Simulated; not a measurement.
**MnClO3 (MnO3Cl) at revPBE/6-31G(d) (spherical functions)**

Aim: the energy change on altering one bond length of MnClO3 (MnO3Cl) at revPBE/6-31G* (spherical functions), from 2 runs. 

Program for the calculation: unnamed code.

10 further runs of the same task are left out: 9 that didn't finish, 1 set aside as unsound or not needed. Runs told in other sessions of the task aren't counted.

## 1. The structure to begin with

MnClO3 has 5 atoms, charge 0, and is taken as a singlet. As SMILES, `[O]=[Mn](=[O])(=[O])[Cl]`. The shape is that of a PBE0-D4/def2-TZVP optimisation.

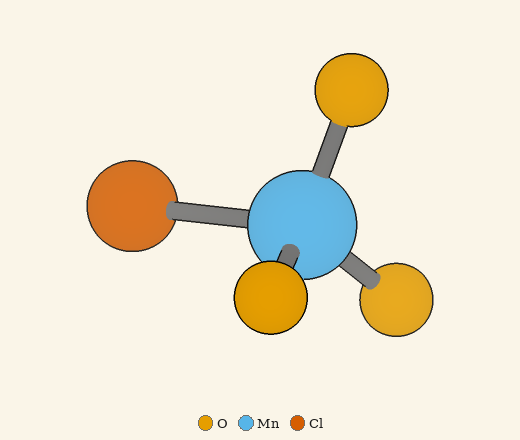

Viewed from a chosen angle; oxygen amber, manganese blue, chlorine orange.

## 2. The energy at revPBE/6-31G(d) (spherical functions)

File in.yaml:

```yaml
crystal:
  periodic: [false, false, false]
  atoms:
    - {symbol: O, position_ang: [-0.552170, -0.393040, 1.439090]}
    - {symbol: Mn, position_ang: [-0.001390, -0.140740, 0.020900]}
    - {symbol: O, position_ang: [1.449920, -0.643810, -0.116550]}
    - {symbol: O, position_ang: [-0.915550, -0.759800, -1.055840]}
    - {symbol: Cl, position_ang: [0.019200, 1.937370, -0.287600]}
basis:
  gaussian:
    orbitals: 6-31G_st_-spherical.json
total_charge: 0
hamiltonian:
  xc: {name: revPBE}
accuracy: high
output:
  orbitals: {seedname: orbitals}
```

The basis set 6-31G* is read from a file made from the Basis Set Exchange's data (not shown).

Launch:

```bash
$ dft run in.yaml --threads 1 --pin off --max-ram 3480MiB --events-out events.jsonl --progress --plain --runs-dir runs
```

Log:

```text
Warning: RAYON_NUM_THREADS=1 ignored (pool sized by the plan → 1); use --threads N
Functional definition: revPBE
  name "revPBE"
  parameter kappa = 1.245
  parameter beta = 0.06672455060314922
  exchange = pbe_x(kappa = kappa, mu = beta*pi^2/3)
  correlation = pbe_c(beta = beta)
2035 factors; integrals over basis functions are off by at most 3.9e-9 eV
mean field evaluation 1: about -49932.1100 eV, gradient 1.7e2 eV
mean field evaluation 2: about -49401.3563 eV, gradient 5.2e2 eV
mean field evaluation 4: about -49917.3373 eV, gradient 2.2e2 eV
mean field evaluation 8: about -49974.8269 eV, gradient 1.4e-2 eV
mean field -49974.82686905 eV, -1836.5410132832 hartree, gradient 2.4e-8 eV, S^2 0.000000; 0 other end points of the search recorded, 0 dependent functions left out
reference -49974.82687551 eV, -1836.5410135206 hartree; 33, 33 occupied and 61, 61 virtual orbitals, 2035 factors
Total energy: -49974.82687551 eV, -1836.5410135206 hartree
```

Wall time 11 s (1 thread of Arm Neoverse V2, shared host); peak memory 0.25 GiB.

## 3. The distorted shape at the same level

File run.yaml:

```yaml
basis:
  gaussian:
    orbitals: 6-31G_st_-spherical.json
crystal:
  periodic: [false, false, false]
  atoms:
    - {symbol: O, position_ang: [-0.717398, -0.468727, 1.864532]}
    - {symbol: Mn, position_ang: [-0.001390, -0.140740, 0.020900]}
    - {symbol: O, position_ang: [1.449920, -0.643810, -0.116550]}
    - {symbol: O, position_ang: [-0.915550, -0.759800, -1.055840]}
    - {symbol: Cl, position_ang: [0.019200, 1.937370, -0.287600]}
hamiltonian:
  xc: {name: revPBE}
accuracy: high
output: {orbitals: {seedname: orbitals}}
```

The basis set 6-31G* is read from a file made from the Basis Set Exchange's data (not shown).

Launch:

```bash
$ dft run run.yaml --threads 1 --pin off --max-ram 3480MiB --events-out events.jsonl --progress --plain --runs-dir runs
```

Log, cut to the lines that bear on the results:

```text
Warning: RAYON_NUM_THREADS=1 ignored (pool sized by the plan → 1); use --threads N
[... 6 set-up lines as earlier in the session ...]
2008 factors; integrals over basis functions are off by at most 4.0e-9 eV
mean field evaluation 1: about -49913.5813 eV, gradient 1.9e2 eV
mean field evaluation 2: about -49267.5254 eV, gradient 5.3e2 eV
mean field evaluation 4: about -49653.7132 eV, gradient 3.4e2 eV
mean field evaluation 8: about -49972.7969 eV, gradient 1.7e0 eV
mean field evaluation 16: about -49972.8392 eV, gradient 1.9e-7 eV
mean field evaluation 32: about -49972.1857 eV, gradient 9.6e0 eV
mean field -49972.83922822 eV, -1836.4679688300 hartree, gradient 2.8e-8 eV, S^2 0.000000; 4 other end points of the search recorded, 0 dependent functions left out
reference -49972.83923465 eV, -1836.4679690665 hartree; 33, 33 occupied and 61, 61 virtual orbitals, 2008 factors
Total energy: -49972.83923465 eV, -1836.4679690665 hartree
```

Wall time 15 s (1 thread of Arm Neoverse V2, shared host); peak memory 0.25 GiB.

## 4. Summary of results

At revPBE/6-31G* (spherical functions):

```
                                                          quantity           value
                                         first shape: total energy  -1836.54101 Eh
                                          first shape: HOMO energy        -8.30 eV
                                          first shape: LUMO energy        -5.87 eV
                                        first shape: HOMO–LUMO gap         2.43 eV
                                     distorted shape: total energy  -1836.46797 Eh
                                      distorted shape: HOMO energy        -7.33 eV
                                      distorted shape: LUMO energy        -6.53 eV
                                    distorted shape: HOMO–LUMO gap         0.80 eV
energy change with the O1–Mn2 bond stretched from 1.542 to 2.005 Å        1.988 eV
```

With the O1–Mn2 bond stretched from 1.542 to 2.005 Å the energy rises by 1.99 eV (46 kcal/mol). The first shape isn't relaxed at this level, so the change isn't measured from a minimum.
